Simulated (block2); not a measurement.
**CN− (cyanide) at DMRG/STO-3G**

What is the vertical singlet–triplet gap of CN− (cyanide) at DMRG/STO-3G? 

Program for the calculation: block2 0.5.4.

4 further runs of the same task are left out: 4 set aside as unsound or not needed.

### Step 1. The system as given

The species is CN− (2 atoms), meant as a singlet with charge -1. SMILES: `[C-]#N`. The shape is that of a PBE0-D4/def2-TZVPD optimisation.

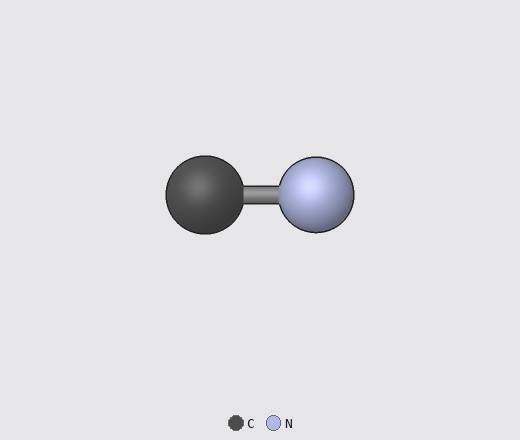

The structure, seen from a chosen angle (carbon dark grey, nitrogen light blue).

### Step 2. The energy at DMRG/STO-3G

File make_fcidump.py:

```python
import numpy as np
from pyscf import ao2mo, cc, dft, gto, lo, mcscf, mp, scf
from pyscf.tools import fcidump

mol = gto.M(atom="""
C      0.499700    -0.161700     0.257300
N     -0.499700     0.161700    -0.257300
""", basis="sto-3g", charge=-1, spin=0, verbose=3, max_memory=2000)
print("basis functions = %d" % (mol.nao))
mf = scf.RHF(mol)
mf.conv_tol = 1e-10
mf.max_cycle = 200
mf.kernel()
if not mf.converged:
    mf = mf.newton().run(mf.mo_coeff, mf.mo_occ)
print("SCF energy = %.10f" % (mf.e_tot))
# single-reference ladder for comparison
ref = mf
pt = mp.MP2(ref, frozen=2).run()
mycc = cc.CCSD(ref, frozen=2)
mycc.max_cycle = 150
mycc.kernel()
print("E(MP2) = %.10f" % (pt.e_tot))
if mycc.converged:
    print("CCSD total energy = %.10f" % (mycc.e_tot))
    print("E(CCSD(T)) = %.10f" % (mycc.e_tot + mycc.ccsd_t()))
    print("T1 = %.4f" % (mycc.get_t1_diagnostic()))
# a few density functionals on the same geometry and basis
ks = dft.RKS(mol, xc="m06l").set(conv_tol=1e-9, verbose=3).run()
if ks.converged:
    print("E(M06-L) = %.8f" % (ks.e_tot))
ks = dft.RKS(mol, xc="blyp").set(conv_tol=1e-9, verbose=3).run()
if ks.converged:
    print(f"E(BLYP) = {ks.e_tot:.8f}")
ks = dft.RKS(mol, xc="tpssh").set(conv_tol=1e-9, verbose=3).run()
if ks.converged:
    print(f"E(TPSSh) = {ks.e_tot:.8f}")
ks = dft.RKS(mol, xc="hse06").set(conv_tol=1e-9, verbose=3).run()
if ks.converged:
    print("E(HSE06) = %.8f" % (ks.e_tot))
ks = dft.RKS(mol, xc="m062x").set(conv_tol=1e-9, verbose=3).run()
if ks.converged:
    print(f"E(M06-2X) = {ks.e_tot:.8f}")
# split localisation
mo = mf.mo_coeff.copy()
for a, b in ((2, 7), (7, 10)):
    if b - a > 1:
        mo[:, a:b] = lo.Boys(mol, mo[:, a:b]).kernel()
mf.mo_coeff = mo
# FCIDUMP for the DMRG program
cas = mcscf.CASCI(mf, 8, 10)
h1, ecore = cas.get_h1eff()
fcidump.from_integrals("FCIDUMP", h1, cas.get_h2eff(), 8, 10, nuc=ecore, ms=0)
# FCI check
ci = mcscf.CASCI(mf, 8, (5, 5))
ci.fix_spin_(ss=0)
ci.fcisolver.conv_tol = 1e-10
ci.fcisolver.max_cycle = 200
ci.kernel()
print("E(FCI) = %.10f" % (ci.e_tot))
```

File input.conf:

```
sym c1
orbitals FCIDUMP
nelec 10
spin 0
irrep 1
occ 2 2 2 2 2 0 0 0
cbias 0.2
schedule
0 50 1E-08 1E-04
3 75 1E-08 1E-04
6 100 1E-08 1E-05
9 100 1E-09 0.0
end
maxiter 15
sweep_tol 1E-06
fiedler
mem 1g
num_thrds 1
prefix ./tmp
outputlevel 1
onepdm
```

Command:

```sh
$ python make_fcidump.py && block2main input.conf
```

Log:

```text
$ python make_fcidump.py
basis functions = 10
converged SCF energy = -90.9375133699831
SCF energy = -90.9375133700
E(RMP2) = -91.0737177858519  E_corr = -0.136204415868848
E(SCS-RMP2) = -91.070437027116  E_corr = -0.132923657132861
E(CCSD) = -91.07459200577566  E_corr = -0.1370786357925584
E(MP2) = -91.0737177859
CCSD total energy = -91.0745920058
CCSD(T) correction = -0.00276806108282393
E(CCSD(T)) = -91.0773600669
T1 = 0.0110
converged SCF energy = -91.46300511344
E(M06-L) = -91.46300511
converged SCF energy = -91.4345993793879
E(BLYP) = -91.43459938
converged SCF energy = -91.4986135384995
E(TPSSh) = -91.49861354
converged SCF energy = -91.3801662252095
E(HSE06) = -91.38016623
converged SCF energy = -91.473686019007
E(M06-2X) = -91.47368602
CASCI E = -91.0789996453962  E(CI) = -23.9100932532252  S^2 = 0.0000000
E(FCI) = -91.0789996454

$ block2main input.conf

[... 33 lines left out ...]
integral sym error =            0
[... 45 lines left out ...]
Final canonical form =  CRRRRRRR 0
DMRG Energy =  -91.078999645274919
[... 2 lines left out ...]
Build NPDM MPO | Nsites =     8 | Nmaxops =  2 | SymbolFree = T | Cutoff = 0.00e+00
 Site =     0 /     8 .. L =        4 R =        1 M =            0 Tmid = 0.000 T = 0.000
 Site =     1 /     8 .. L =        4 R =       15 M =           15 Tmid = 0.000 T = 0.000
 Site =     2 /     8 .. L =        4 R =       13 M =           13 Tmid = 0.000 T = 0.000
 Site =     3 /     8 .. L =        4 R =       11 M =           11 Tmid = 0.000 T = 0.000
 Site =     4 /     8 .. L =        4 R =        9 M =            9 Tmid = 0.000 T = 0.000
 Site =     5 /     8 .. L =        4 R =        7 M =            7 Tmid = 0.000 T = 0.000
 Site =     6 /     8 .. L =        4 R =        5 M =            5 Tmid = 0.000 T = 0.000
 Site =     7 /     8 .. L =        1 R =        4 M =            4 Tmid = 0.000 T = 0.000
Ttotal =      0.000

Expectation | Direction =  forward | BRA bond dimension =  100 | KET bond dimension =  100
Time elapsed =      0.101
NPDM Sorting | Nsites =     8 | Nmaxops =  2 | DotSite = 2 | SymbolFree = T | Compressed = T | LowMem = F | Mem = 512 B
Ttotal =      0.000

DMRG OCC =   1.952 1.992 1.952 1.952 1.983 0.056 0.056 0.056
```

It took 11 s on 1 thread of Intel Xeon at 2.50GHz (Skylake/Cascade Lake), shared host; peak memory 0.18 GiB.

### Step 3. The triplet: the energy at DMRG/STO-3G

File make_fcidump.py:

```python
from pyscf import ao2mo, cc, dft, gto, mcscf, mp, scf
from pyscf.tools import fcidump

geom = [
    ("C", (0.499700, -0.161700, 0.257300)),
    ("N", (-0.499700, 0.161700, -0.257300)),
]
mol = gto.M(
    atom=geom,
    basis="sto-3g",
    charge=-1,
    spin=2,
    verbose=4,
)
print("nao = %d" % (mol.nao))
mf = scf.ROHF(mol)
mf.conv_tol = 1e-10
mf.max_cycle = 200
mf.kernel()
if not mf.converged:
    mf = mf.newton().run(mf.mo_coeff, mf.mo_occ)
print("SCF energy = %.10f" % (mf.e_tot))
# MP2, CCSD and CCSD(T) with the same frozen core
ref = scf.UHF(mol).run(mf.make_rdm1(), conv_tol=1e-10)
pt = mp.MP2(ref, frozen=2).run()
mycc = cc.CCSD(ref, frozen=2)
mycc.max_cycle = 150
mycc.kernel()
print(f"MP2 total energy = {pt.e_tot:.10f}")
if mycc.converged:
    print(f"CCSD total energy = {mycc.e_tot:.10f}")
    print(f"CCSD(T) total energy = {mycc.e_tot + mycc.ccsd_t():.10f}")
# a few density functionals on the same geometry and basis
ks = dft.UKS(mol, xc="m06l").set(conv_tol=1e-9, verbose=3).run(mf.make_rdm1())
if ks.converged:
    print(f"E(M06-L) = {ks.e_tot:.8f}")
ks = dft.UKS(mol, xc="blyp").set(conv_tol=1e-9, verbose=3).run(mf.make_rdm1())
if ks.converged:
    print(f"E(BLYP) = {ks.e_tot:.8f}")
ks = dft.UKS(mol, xc="tpssh").set(conv_tol=1e-9, verbose=3).run(mf.make_rdm1())
if ks.converged:
    print("E(TPSSh) = %.8f" % (ks.e_tot))
ks = dft.UKS(mol, xc="hse06").set(conv_tol=1e-9, verbose=3).run(mf.make_rdm1())
if ks.converged:
    print("E(HSE06) = %.8f" % (ks.e_tot))
ks = dft.UKS(mol, xc="m062x").set(conv_tol=1e-9, verbose=3).run(mf.make_rdm1())
if ks.converged:
    print(f"E(M06-2X) = {ks.e_tot:.8f}")
# natural orbitals of MP2 give a compact matrix product state
occ_no, mo = mcscf.addons.make_natural_orbitals(mp.MP2(mf.to_uhf(), frozen=2).run())
mf.mo_coeff = mo
# write the integrals of the correlated orbitals
cas = mcscf.CASCI(mf, 8, 10)
h1, ecore = cas.get_h1eff()
fcidump.from_integrals("FCIDUMP", h1, cas.get_h2eff(), 8, 10, nuc=ecore, ms=2)
# FCI check
ci = mcscf.CASCI(mf, 8, (6, 4))
ci.fix_spin_(ss=2)
ci.fcisolver.conv_tol = 1e-10
ci.fcisolver.max_cycle = 200
ci.kernel()
print("exact diagonalisation = %.10f" % (ci.e_tot))
```

File input.conf:

```
sym c1
orbitals FCIDUMP
nelec 10
spin 2
irrep 1
occ 2 2 2 2 1 1 0 0
cbias 0.1
schedule
0 25 1E-08 1E-04
2 50 1E-08 1E-04
4 100 1E-08 1E-05
6 100 1E-09 0.0
end
maxiter 12
sweep_tol 1E-06
fiedler
mem 1g
num_thrds 1
prefix ./tmp
outputlevel 2
onepdm
```

Command:

```sh
$ python make_fcidump.py && block2main input.conf
```

Log:

```text
$ python make_fcidump.py

[INPUT] verbose = 4
[INPUT] num. atoms = 2
[INPUT] num. electrons = 14
[INPUT] charge = -1
[INPUT] spin (= nelec alpha-beta = 2S) = 2
[INPUT] symmetry False subgroup None
[INPUT] Mole.unit = angstrom
[INPUT] Symbol           X                Y                Z      unit          X                Y                Z       unit  Magmom
[INPUT]  1 C      0.499700000000  -0.161700000000   0.257300000000 AA    0.944296144445  -0.305568714342   0.486226531851 Bohr   0.0
[INPUT]  2 N     -0.499700000000   0.161700000000  -0.257300000000 AA   -0.944296144445   0.305568714342  -0.486226531851 Bohr   0.0

nuclear repulsion = 19.0009562908665
number of shells = 6
number of NR pGTOs = 30
number of NR cGTOs = 10
basis = sto-3g
ecp = {}
CPU time:         1.13
nao = 10

[... 129 lines left out ...]
converged SCF energy = -90.6944577652088  <S^2> = 2.1252353  2S+1 = 3.0823597
[... 94 lines left out ...]
WARN: HOMO 0.555156227822367 >= LUMO 0.323825314294368
[... 59 lines left out ...]
WARN: HOMO 0.497280187288681 >= LUMO 0.351157939287324
[... 63 lines left out ...]
sorting_mo_energy = False
[... 115 lines left out ...]
 --> Site =    3-   4 .. Mmps =   50 Ndav =   6 E =    -90.8040501778 Error = 2.24e-06 FLOPS = 3.13e+08 Tdav = 0.06 T = 0.09
[... 46 lines left out ...]
 <-- Site =    4-   5 .. Mmps =   34 Ndav =   1 E =    -90.8040517306 Error = 0.00e+00 FLOPS = 7.62e+08 Tdav = 0.01 T = 0.05
[... 55 lines left out ...]
 <-- Site =    5-   6 .. Nterms =            5 Error =  0.000000000000/ 0.000000000000 FLOPS = 4.38e+06 Tmult = 0.00 T = 0.02
 <-- Site =    4-   5 .. Nterms =            7 Error =  0.000000000000/ 0.000000000000 FLOPS = 4.59e+07 Tmult = 0.00 T = 0.01
 <-- Site =    3-   4 .. Nterms =            9 Error =  0.000000000000/ 0.000000000000 FLOPS = 1.26e+08 Tmult = 0.00 T = 0.02
 <-- Site =    2-   3 .. Nterms =           11 Error =  0.000000000000/ 0.000000000000 FLOPS = 5.37e+08 Tmult = 0.00 T = 0.02
 <-- Site =    1-   2 .. Nterms =           13 Error =  0.000000000000/ 0.000000000000 FLOPS = 2.31e+08 Tmult = 0.00 T = 0.03
 <-- Site =    0-   1 .. Nterms =           15 Error =  0.000000000000/ 0.000000000000 FLOPS = 5.03e+07 Tmult = 0.00 T = 0.01
[... 7 lines left out ...]
NPDM Sorting | Nsites =     8 | Nmaxops =  2 | DotSite = 2 | SymbolFree = T | Compressed = T | LowMem = F | Mem = 512 B
 Site =     0 ..  T = 0.000
 Site =     1 ..  T = 0.000
 Site =     2 ..  T = 0.000
 Site =     3 ..  T = 0.000
 Site =     4 ..  T = 0.000
 Site =     5 ..  T = 0.000
 Site =     6 ..  T = 0.000
Ttotal =      0.000

DMRG OCC =   1.989 1.913 1.947 1.971 0.095 1.041 1.028 0.016
```

Run time: 19 s. Hardware: 1 thread of Intel Xeon at 2.50GHz (Skylake/Cascade Lake), shared host; peak memory 0.18 GiB.

### Step 4. Results

Level: DMRG/STO-3G, 2 core orbitals frozen.

| quantity | value |
| --- | --- |
| run 1, DMRG/STO-3G: total energy | -91.07900 Eh |
| run 1, DMRG/STO-3G: T1 diagnostic of the CCSD step | 0.011 |
| triplet: total energy | -90.80405 Eh |
| vertical energy of the triplet above the singlet | 7.482 eV |

At this shape the triplet lies 7.48 eV (173 kcal/mol) above the singlet. For an anion a state so high probably lies above electron detachment. In a minimal basis such a difference can be off by several eV, whatever the method.
